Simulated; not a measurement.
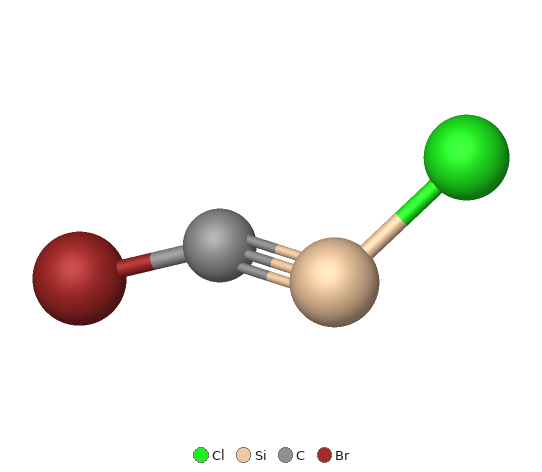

Computed geometry: PBE0-D4/def2-TZVP optimisation. No frequency run is at hand to confirm it as a minimum. Properties computed with RKS PBE0-D4/def2-TZVPP.

### Estimate the HOMO energy (Kohn–Sham orbital).

−6.50 eV.

### What is the LUMO energy (Kohn–Sham orbital)?

−3.84 eV.

Cost: the PBE0-D4/def2-TZVPP run behind this (4 atoms in its input) took 3.8 s of wall time on 2 threads of Arm Neoverse V1. The host was shared, so the time is rough. The program was a development build.
